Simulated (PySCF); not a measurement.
C₇H₁₄Si

```yaml
atoms:
  - { symbol: C, position_ang: [-0.9073, -0.6614, 1.3159] }
  - { symbol: C, position_ang: [-0.9834, 0.2469, 0.0878] }
  - { symbol: C, position_ang: [-2.3473, 0.0620, -0.5763] }
  - { symbol: C, position_ang: [-0.8502, 1.7012, 0.5409] }
  - { symbol: Si, position_ang: [0.4064, -0.1985, -1.1589] }
  - { symbol: C, position_ang: [2.1055, -0.0170, -0.3574] }
  - { symbol: C, position_ang: [2.8019, -1.1886, 0.3018] }
  - { symbol: C, position_ang: [3.2887, -0.8269, -0.8398] }
  - { symbol: H, position_ang: [-1.0024, -1.7071, 1.0295] }
  - { symbol: H, position_ang: [0.0402, -0.5321, 1.8347] }
  - { symbol: H, position_ang: [-1.7109, -0.4276, 2.0151] }
  - { symbol: H, position_ang: [-3.1496, 0.3047, 0.1210] }
  - { symbol: H, position_ang: [-2.4815, -0.9663, -0.9053] }
  - { symbol: H, position_ang: [-2.4450, 0.7105, -1.4441] }
  - { symbol: H, position_ang: [-1.6472, 1.9579, 1.2393] }
  - { symbol: H, position_ang: [0.1018, 1.8673, 1.0407] }
  - { symbol: H, position_ang: [-0.9138, 2.3788, -0.3083] }
  - { symbol: H, position_ang: [0.3075, 0.6920, -2.3247] }
  - { symbol: H, position_ang: [0.2390, -1.5921, -1.5928] }
  - { symbol: H, position_ang: [2.3416, 0.9686, 0.0497] }
  - { symbol: H, position_ang: [2.8026, -1.8192, 1.1561] }
  - { symbol: H, position_ang: [3.9930, -0.9336, -1.6265] }
```

Geometry: GFN2-xTB.

These are results of PySCF 2.14.0, PBE0/pcSseg-1, SCF density, gas phase, non-relativistic, not measurements.

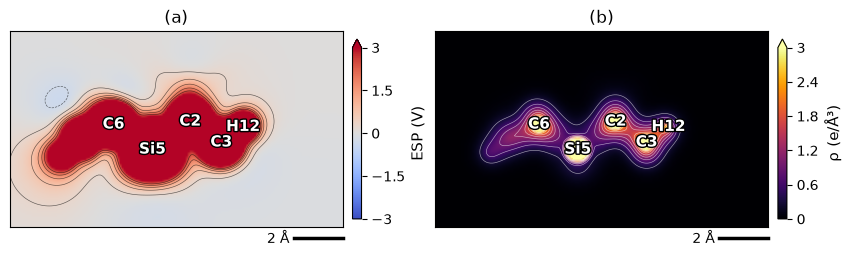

Figure 1. (a) electrostatic potential; (b) total electron density on the plane of atoms C2, Si5 and C6.

What do the fields say about this system?

The section cuts through C, Si and H sites.
C–Si (1.89 Å): the density is about 0.94 e/Å³ at the midpoint.
C–H (1.09 Å): ρ is about 1.9 e/Å³ halfway.
In this plane, outside the dense part of the molecule, the potential is most negative (−0.4 V) near C8, which lies off the plane.

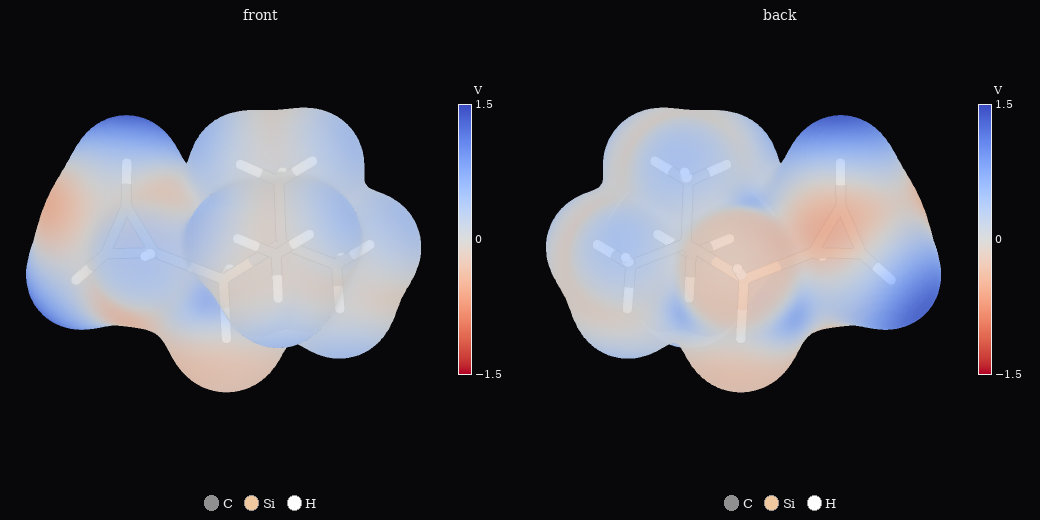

Figure 2. The molecular electrostatic potential painted on the density surface at 0.002 e/bohr³, seen from the front and from behind; red is negative and blue positive.

Which sites attract a positive test charge, and which a negative one?

A positive charge is drawn to the negative regions and a negative charge to the positive ones. The most negative region (about −0.5 V) lies over the π face of C7 and C8, the most positive (about +1.2 V) over H21 and H22.

Run time: the PBE0/pcSseg-1 NMR shielding run behind this (22 atoms in its input) needed 51 s (wall time) on one thread of Arm Neoverse V2, with a peak memory of 1 GiB. The host was shared with other jobs, which can slow a run.
